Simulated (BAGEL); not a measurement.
**UHF/6-31G(d) (density fitting with qzvpp-jkfit, spherical functions) run of Si2H4SCl (SMILES [SiH2]S[SiH2]Cl)**

Aim: the vertical ionisation energy of Si2H4SCl at UHF/6-31G* (density fitting with qzvpp-jkfit, spherical functions), from 2 runs. 

Program for the calculation: BAGEL 1.2.2.

2 further runs of the same task are left out: 2 set aside as unsound or not needed.

## (1) Starting point

The species is Si2H4SCl (8 atoms), meant as a doublet with charge 0. As SMILES, `[SiH2]S[SiH2]Cl`. The shape is that of a PBE0-D4/def2-TZVP optimisation. This is one conformer, not always the lowest.

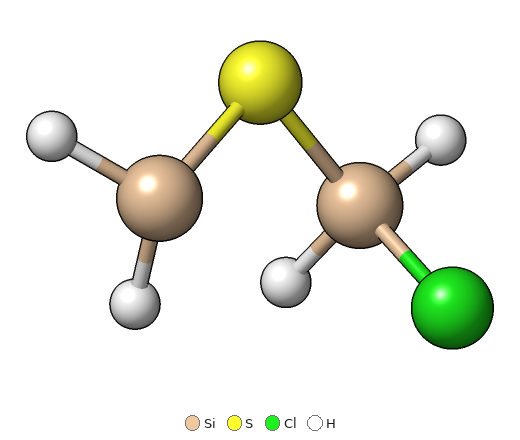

The structure, seen from a chosen angle (silicon light orange, sulfur yellow, chlorine green, hydrogen white).

## (2) The energy at UHF/6-31G(d) (density fitting with qzvpp-jkfit, spherical functions)

calc.json reads:

```json
{ "bagel": [

{
  "title": "molecule",
  "basis": "6-31gs.json",
  "df_basis": "qzvpp-jkfit",
  "angstrom": true,
  "geometry": [
    { "atom": "Si", "xyz": [      -0.830000,       1.647200,       0.145600 ] },
    { "atom": "S", "xyz": [       0.976900,       0.723000,       0.822600 ] },
    { "atom": "Si", "xyz": [       0.614000,      -1.237900,       0.096600 ] },
    { "atom": "Cl", "xyz": [      -1.107300,      -2.038700,       0.879200 ] },
    { "atom": "H", "xyz": [      -1.242500,       1.052400,      -1.158400 ] },
    { "atom": "H", "xyz": [      -0.531700,       3.098400,       0.001500 ] },
    { "atom": "H", "xyz": [       0.452700,      -1.236900,      -1.373300 ] },
    { "atom": "H", "xyz": [       1.760100,      -2.064600,       0.530300 ] }
  ]
},

{
  "title": "uhf",
  "charge": 0,
  "nopen": 1
},

{
  "title": "print",
  "file": "orbitals.molden",
  "orbitals": true
}

]}
```

The basis set 6-31G* is read from a file made from the Basis Set Exchange's data (not shown).

On the command line:

```
$ BAGEL_NUM_THREADS=1 BAGEL calc.json > calc.out
```

Output:

```text
* using 1 threads per process

  ===============================================================
  ===============================================================

  *** Geometry ***

  { "atom" : "Si", "xyz" : [     -1.568473,      3.112757,      0.275144 ] },
  { "atom" : "S", "xyz" : [      1.846073,      1.366272,      1.554489 ] },
  { "atom" : "Si", "xyz" : [      1.160292,     -2.339292,      0.182548 ] },
  { "atom" : "Cl", "xyz" : [     -2.092494,     -3.852585,      1.661447 ] },
  { "atom" : "H", "xyz" : [     -2.347985,      1.988748,     -2.189059 ] },
  { "atom" : "H", "xyz" : [     -1.004767,      5.855127,      0.002835 ] },
  { "atom" : "H", "xyz" : [      0.855479,     -2.337402,     -2.595161 ] },
  { "atom" : "H", "xyz" : [      3.326107,     -3.901529,      1.002122 ] },

  Number of auxiliary basis functions:      584

  Since a DF basis is specified, we compute 2- and 3-index integrals:
    o Being stored without compression. Storage requirement is 0.030 GB

  Number of basis functions:       80
  Number of electrons      :       65

    * METHOD: MOLECULE                             0.38

  *** Open-shell HF ***

  === Nuclear Repulsion ===
   330.2332771676

      * DIIS with orbital gradients will be used.

  === UHF iteration (6-31gs.json) ===
      0      -1437.12140024          0.01737023           0.22
      1      -1437.19685724          0.00671680           0.21
      2      -1437.20714354          0.00274211           0.22
      3      -1437.20891220          0.00078920           0.22
      4      -1437.20931738          0.00017948           0.22
      5      -1437.20935331          0.00007984           0.21
      6      -1437.20936495          0.00001848           0.21
      7      -1437.20936655          0.00000827           0.21
      8      -1437.20936713          0.00000212           0.21
      9      -1437.20936719          0.00000097           0.22
     10      -1437.20936720          0.00000034           0.21
     11      -1437.20936720          0.00000011           0.21
     12      -1437.20936720          0.00000005           0.21
     13      -1437.20936720          0.00000002           0.21
     14      -1437.20936720          0.00000001           0.21
    * SCF iteration converged.

    * S^2 (UHF) is 0.7537

    * Permanent dipole moment:
           (    0.007540,    -0.174951,     0.510546) a.u.

    * METHOD: UHF                                  3.46

    * METHOD: PRINT                                0.02

  ===============================================================
```

Run time: 4.2 s. Hardware: 1 thread of Arm Neoverse V1, shared host; peak memory 0.14 GiB.

## (3) The singlet cation

calc.json: that of step 2 with these lines changed.

```diff
@@ -20,5 +20,4 @@
 {
-  "title": "uhf",
-  "charge": 0,
-  "nopen": 1
+  "title": "hf",
+  "charge": 1
 },
```

The basis set 6-31G* is read from a file made from the Basis Set Exchange's data (not shown).

On the command line:

```
$ BAGEL_NUM_THREADS=1 BAGEL calc.json > calc.out
```

Output:

```text
* using 1 threads per process

  ===============================================================
  ===============================================================

  *** Geometry ***

  { "atom" : "Si", "xyz" : [     -1.568473,      3.112757,      0.275144 ] },
  { "atom" : "S", "xyz" : [      1.846073,      1.366272,      1.554489 ] },
  { "atom" : "Si", "xyz" : [      1.160292,     -2.339292,      0.182548 ] },
  { "atom" : "Cl", "xyz" : [     -2.092494,     -3.852585,      1.661447 ] },
  { "atom" : "H", "xyz" : [     -2.347985,      1.988748,     -2.189059 ] },
  { "atom" : "H", "xyz" : [     -1.004767,      5.855127,      0.002835 ] },
  { "atom" : "H", "xyz" : [      0.855479,     -2.337402,     -2.595161 ] },
  { "atom" : "H", "xyz" : [      3.326107,     -3.901529,      1.002122 ] },

  Number of auxiliary basis functions:      584

  Since a DF basis is specified, we compute 2- and 3-index integrals:
    o Being stored without compression. Storage requirement is 0.030 GB

  Number of basis functions:       80
  Number of electrons      :       65

    * METHOD: MOLECULE                             0.38

  *** RHF ***

  === Nuclear Repulsion ===
   330.2332771676

      * DIIS with orbital gradients will be used.

  === RHF iteration (6-31gs.json) ===
      0      -1436.78476359          0.01072820           0.11
      1      -1436.89370338          0.00421078           0.10
      2      -1436.90698418          0.00099523           0.10
      3      -1436.90811123          0.00024520           0.10
      4      -1436.90818400          0.00009202           0.10
      5      -1436.90819945          0.00003545           0.10
      6      -1436.90820241          0.00001437           0.10
      7      -1436.90820294          0.00000523           0.10
      8      -1436.90820301          0.00000178           0.10
      9      -1436.90820302          0.00000053           0.10
     10      -1436.90820302          0.00000021           0.10
     11      -1436.90820302          0.00000009           0.10
     12      -1436.90820302          0.00000003           0.10
     13      -1436.90820302          0.00000001           0.10
     14      -1436.90820302          0.00000001           0.10
    * SCF iteration converged.

    * Permanent dipole moment:
           (    0.746050,    -2.556324,     0.705243) a.u.

    * METHOD: HF                                   1.76

    * METHOD: PRINT                                0.02

  ===============================================================
```

It took 2.3 s on 1 thread of Arm Neoverse V1, shared host; peak memory 0.14 GiB.

## (4) Outcome

At UHF/6-31G* (density fitting with qzvpp-jkfit, spherical functions):

| quantity | value |
| --- | --- |
| doublet Si2H4SCl: total energy | -1437.20937 Eh |
| doublet Si2H4SCl: dipole moment | 1.37 D |
| doublet Si2H4SCl: ⟨S²⟩ | 0.754 |
| singlet cation: total energy | -1436.90820 Eh |
| singlet cation: HOMO energy | -16.25 eV |
| singlet cation: LUMO energy | -7.20 eV |
| singlet cation: HOMO–LUMO gap | 9.04 eV |
| vertical ionisation energy (to the singlet cation) | 8.195 eV |

**Reading.** Removing an electron at fixed nuclei costs 8.20 eV (791 kJ/mol). Only the singlet of the ionised species was computed; a triplet could lie lower.
